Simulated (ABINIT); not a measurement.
# Zone-centre vibrations of CsH

CsH, cubic, space group F4̄3m (No. 216), a = 6.685 Å. The modes were computed with LDA in ABINIT (a plane-wave cutoff of 1061 eV and 4 × 4 × 4 k-points), at the computed lattice constants. Each line is drawn with a width of 6 cm⁻¹, chosen for the plot; the lines are those of transverse modes, and the longitudinal ones of polar modes lie higher.

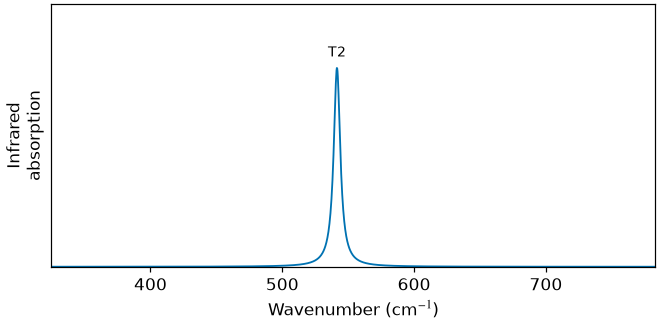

With two atoms in the primitive cell there are 3 optical modes. The two transverse ones lie at 541.5 cm⁻¹; the longitudinal one is lifted by its electric field. The vibrations raise the dielectric constant from 2.87 (electrons alone) to 5.07. By the Lyddane–Sachs–Teller relation the longitudinal partner of the single infrared mode then lies at 719 cm⁻¹.

This is a hypothetical crystal: its structure was drawn up for calculations, not measured.

Wall times in the study that this comes from, which may hold more runs than are used here (ABINIT, LDA, CsH, 2 atoms, k-mesh 4×4×4, cutoff 39 Ha), on shared hosts:

| run | hardware | wall time |
| --- | --- | --- |
| single point | 2 MPI ranks of AMD EPYC (Zen 3) | 32 s |
| zone-centre linear response | 2 MPI ranks of AMD EPYC (Zen 3) | 29 min |
| zone-centre analysis | 1 thread of AMD EPYC (Zen 3) | 0.81 s |

Each time is that of one step. Some steps read the files of earlier runs, which need not all be listed here.
